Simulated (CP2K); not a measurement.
**C2HF2Si (SMILES C#C[Si](F)F) at MNDO**

What is the vertical ionisation energy of C2HF2Si at MNDO? 

The calculation is run with CP2K 2026.2.

2 further runs of the same task are left out: 2 set aside as unsound or not needed.

## (1) Starting point

The species is C2HF2Si (6 atoms), meant as a doublet with charge 0. As SMILES, `C#C[Si](F)F`. Geometry: relaxed at PBE0-D4/def2-TZVP.

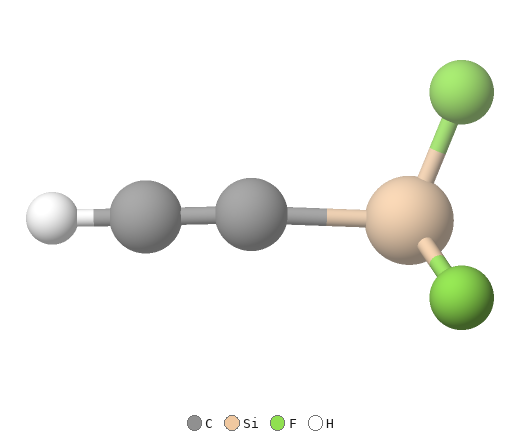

Viewed from a chosen angle; carbon grey, silicon light orange, fluorine green, hydrogen white.

## (2) Energy and gradient at MNDO

molecule.xyz reads:

```xyz
6

C     -0.085900     0.313400     1.696400
C     -0.084900     0.112400     0.506300
Si    -0.336300    -0.088600    -1.273300
F     -0.156000    -1.617200    -1.664300
F      0.771500     0.732700    -2.060700
H     -0.066400     0.483200     2.749300
```

qs.inp reads:

```
&global
  project qs
  run_type ENERGY_FORCE
  print_level MEDIUM
&end

&force_eval
  method QUICKSTEP
  &dft
    multiplicity 2
    uks T
    &qs
      method MNDO
      eps_default 1.0E-10
      &se
        &coulomb
          cutoff [angstrom] 50
          rc_range [angstrom] 0
        &end
        &exchange
          cutoff [angstrom] 50
          rc_range [angstrom] 0
        &end
      &end
    &end
    &poisson
      periodic NONE
      poisson_solver ANALYTIC
    &end
    &scf
      scf_guess ATOMIC
      eps_scf 1.0E-06
      max_scf 50
      &ot
        minimizer DIIS
        preconditioner FULL_ALL
      &end
      &outer_scf
        eps_scf 1.0E-06
        max_scf 5
      &end
    &end
    &print
      &moments
        periodic F
        reference COM
        max_moment 1
      &end
      &mo_cubes
        nlumo 5
        nhomo -1
        write_cube F
      &end
      &hirshfeld OFF
      &end
    &end
  &end
  &subsys
    &cell
      abc 9.1 10.3 12.8
      periodic NONE
    &end
    &topology
      coord_file_name molecule.xyz
      coord_file_format XYZ
      &center_coordinates
      &end
    &end
  &end
  &print
    &forces ON
    &end
  &end
&end
```

Command:

```
$ OMP_NUM_THREADS=1 cp2k.psmp -i qs.inp -o qs.out
```

What it wrote:

```text
CP2K| version string:                                       CP2K version 2026.2
[...]
 GLOBAL| Method name                                                        CP2K
[...]
 GLOBAL| Run type                                                   ENERGY_FORCE
[...]
                             - Atoms:                                          6
[...]
                             - Spherical basis functions:                     21
[...]
 Number of electrons:                                                         14
[...]
     1 OT DIIS     0.15E+00    0.0     0.21360063       -43.1934206508 -4.32E+01
[...]
     9 OT DIIS     0.15E+00    0.0     0.00000091       -48.4248662890 -2.12E-09
  *** SCF run converged in     9 steps ***
  Core-core repulsion energy [eV]:                           1604.15684250255458
  Core Hamiltonian energy [eV]:                             -2227.51762341723406
  Two-electron integral energy [eV]:                        -1388.69368775541216
  Electronic energy [eV]:                                   -2921.86446729493991
  Total energy [eV]:                                        -1317.70762479238533
  Atomic reference energy [eV]:                              1312.53334136722060
  Heat of formation [kcal/mol]:                              -119.32181987566008
[...]
 SE_DIPOLE| Moment [Debye]          2.13824785      -1.10826051      -1.56577081
 SE_DIPOLE| Derivative [a.u.]       0.00000000       0.00000000       0.00000000
 *** WARNING in qs_scf_post_se.F:140 :: Printing of MO cube files not ***
 *** implemented for Semi-Empirical method.                           ***
 ENERGY| Total FORCE_EVAL ( QS ) energy [hartree]            -48.424866289177317
 FORCES| Atomic forces [hartree/bohr]
 FORCES|   Atom     x               y               z               |f|
 FORCES|      1  4.65928753E-03 -2.26934389E-03 -2.58272192E-03   5.79045201E-03
 FORCES|      2 -1.93384384E-02  3.14899242E-03 -2.65015164E-02   3.29578780E-02
 FORCES|      3  1.82115336E-02  1.51725854E-03  5.18982011E-02   5.50216804E-02
 FORCES|      4 -2.34951735E-04  4.07120457E-03 -6.03006550E-03   7.27953287E-03
 FORCES|      5 -3.52078324E-03 -4.33336387E-03 -4.64141324E-03   7.26062491E-03
 FORCES|      6  2.23352245E-04 -2.13474777E-03 -1.21424841E-02   1.23307321E-02
 FORCES| Sum     4.81385765E-16 -4.44089210E-16 -4.99600361E-16
 FORCES| Total atomic force                                       8.23740251E-16
[...]
```

It took 1.1 s on 1 thread of Arm Neoverse V1, shared host.

## (3) The singlet cation, same level

molecule.xyz is that of step 2.

qs.inp reads:

```
&global
    project qs
    run_type ENERGY_FORCE
    print_level MEDIUM
&end

&force_eval
    method QUICKSTEP
    &dft
        charge 1
        &qs
            method MNDO
            eps_default 1.0E-10
            &se
                &coulomb
                    cutoff [angstrom] 50
                    rc_range [angstrom] 0
                &end
                &exchange
                    cutoff [angstrom] 50
                    rc_range [angstrom] 0
                &end
            &end
        &end
        &poisson
            periodic NONE
            poisson_solver ANALYTIC
        &end
        ! self-consistent field
        &scf
            scf_guess ATOMIC
            eps_scf 1.0E-06
            max_scf 40
            &ot
                minimizer DIIS
                preconditioner FULL_ALL
            &end
            &outer_scf
                eps_scf 1.0E-06
                max_scf 8
            &end
        &end
        ! extra output
        &print
            &moments
                periodic F
                reference COM
                max_moment 1
            &end
            &mo_cubes
                nlumo 1
                nhomo -1
                write_cube F
            &end
            &hirshfeld OFF
            &end
        &end
    &end
    &subsys
        &cell
            abc 9.1 10.3 12.8
            periodic NONE
        &end
        &topology
            coord_file_name molecule.xyz
            coord_file_format XYZ
            &center_coordinates
            &end
        &end
    &end
    &print
        &forces ON
        &end
    &end
&end
```

Command:

```
$ OMP_NUM_THREADS=1 cp2k.psmp qs.inp > qs.out
```

What it wrote:

```text
CP2K| version string:                                       CP2K version 2026.2
[...]
 GLOBAL| Method name                                                        CP2K
[...]
 GLOBAL| Run type                                                   ENERGY_FORCE
[...]
                             - Atoms:                                          6
[...]
                             - Spherical basis functions:                     21
[...]
 Number of electrons:                                                         26
[...]
     1 OT DIIS     0.15E+00    0.0     0.44514847       -42.6066516466 -4.26E+01
[...]
     6 OT DIIS     0.15E+00    0.0     0.00000063       -48.1049346293 -3.81E-10
  *** SCF run converged in     6 steps ***
  Core-core repulsion energy [eV]:                           1604.15684250255458
  Core Hamiltonian energy [eV]:                             -2188.72536277673271
  Two-electron integral energy [eV]:                        -1448.86664263683087
  Electronic energy [eV]:                                   -2913.15868409514815
  Total energy [eV]:                                        -1309.00184159259356
  Atomic reference energy [eV]:                              1312.53334136722060
  Heat of formation [kcal/mol]:                                81.43832592347017
[...]
 SE_DIPOLE| Moment [Debye]          5.18446872      -2.31984313      -1.62093267
 SE_DIPOLE| Derivative [a.u.]       0.00000000       0.00000000       0.00000000
 *** WARNING in qs_scf_post_se.F:140 :: Printing of MO cube files not ***
 *** implemented for Semi-Empirical method.                           ***
 ENERGY| Total FORCE_EVAL ( QS ) energy [hartree]            -48.104934629332945
 FORCES| Atomic forces [hartree/bohr]
 FORCES|   Atom     x               y               z               |f|
 FORCES|      1  6.66794439E-03 -2.80642788E-03 -1.06991171E-03   7.31315465E-03
 FORCES|      2 -5.02413501E-02  1.07409710E-02 -5.37981539E-02   7.43895362E-02
 FORCES|      3  1.04077851E-01 -2.85769070E-02  7.43865198E-02   1.31080864E-01
 FORCES|      4 -2.29219868E-02  3.25530694E-02 -1.03462322E-02   4.11359250E-02
 FORCES|      5 -3.97135040E-02 -1.00607321E-02 -3.18505471E-03   4.10916695E-02
 FORCES|      6  2.13104565E-03 -1.84997345E-03 -5.98716728E-03   6.61890696E-03
 FORCES| Sum     6.54858112E-17  5.82867088E-16  3.88578059E-16
 FORCES| Total atomic force                                       7.03573266E-16
[...]
```

It took 0.58 s on 1 thread of Arm Neoverse V1, shared host.

## (4) Outcome

At MNDO:

| quantity | value |
| --- | --- |
| doublet C2HF2Si: total energy | -48.42487 Eh |
| doublet C2HF2Si: dipole moment | 2.87 D |
| doublet C2HF2Si: heat of formation at this unrelaxed shape | -119.3 kcal/mol |
| doublet C2HF2Si: largest force on an atom | 2.829 eV/Å |
| singlet cation: total energy | -48.10493 Eh |
| singlet cation: heat of formation at this unrelaxed shape | 81.4 kcal/mol |
| singlet cation: largest force on an atom | 6.740 eV/Å |
| vertical ionisation energy (to the singlet cation) | 8.706 eV |

In words: The vertical ionisation energy comes to 8.71 eV (201 kcal/mol). The largest force (doublet C2HF2Si) is 2.83 eV/Å: the shape isn't a stationary point for this species at this level. Only the singlet of the ionised species was computed; a triplet could lie lower.
